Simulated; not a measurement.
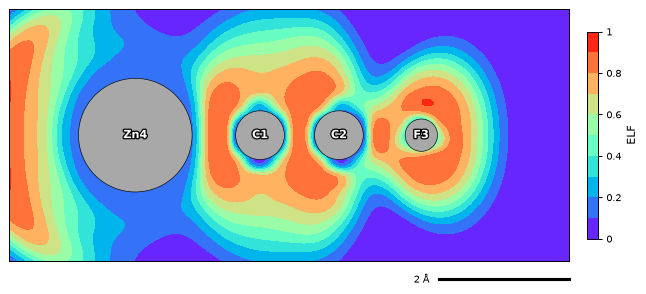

*C$_{2}$FZn (SMILES FC#[C][Zn]) (doublet). Electron localisation function on a plane that holds the molecular axis. Grey discs cover the atomic cores.*

Geometry: PBE0-D3(BJ)/def2-SVP.

These are results of isolated molecule in a Gaussian basis; Kohn-Sham density functional theory, functional PBE0, not measurements.

Input

```
basis:
  gaussian:
    orbitals: def2-TZVPD
crystal:
  periodic: [false, false, false]
  atoms:
    - symbol: C
      position_ang: [0.000000, 0.000000, -0.446298]
    - symbol: C
      position_ang: [0.000000, 0.000000, 0.773380]
    - symbol: F
      position_ang: [0.000000, 0.000000, 2.048090]
    - symbol: Zn
      position_ang: [0.000000, 0.000000, -2.375172]
magnetization:
  spin_polarized: true
  initial_magnetization: 1
hamiltonian:
  xc: pbe0
output: {forces: true, orbitals: {seedname: orbitals}}
```

Run with:

```sh
dft run input.yaml --threads 1 --pin off --max-ram 2610MiB --events-out events.jsonl --progress --plain --runs-dir runs
```

**Describe what can be read from this map.**

- The section cuts through C, F and Zn sites.
- C–C (1.22 Å): the ELF peaks at about 0.80 between the atoms: a multiple bond.
- C–F (1.27 Å): the ELF peaks at about 0.85 between the atoms (a polar covalent bond).
- C–Zn (1.93 Å): the ELF peaks at about 0.85 in the valence shell of C, 0.6 Å from its nucleus, and is about 0.30 at the midpoint.
- The ELF also peaks beside F3, away from the bonds: non-bonding electrons, paired or unpaired.

Timing: the run behind this (4 atoms in its input) took 12 s (wall time) on one thread of Arm Neoverse V2. The host was shared, so the time is rough. The program was a development build.
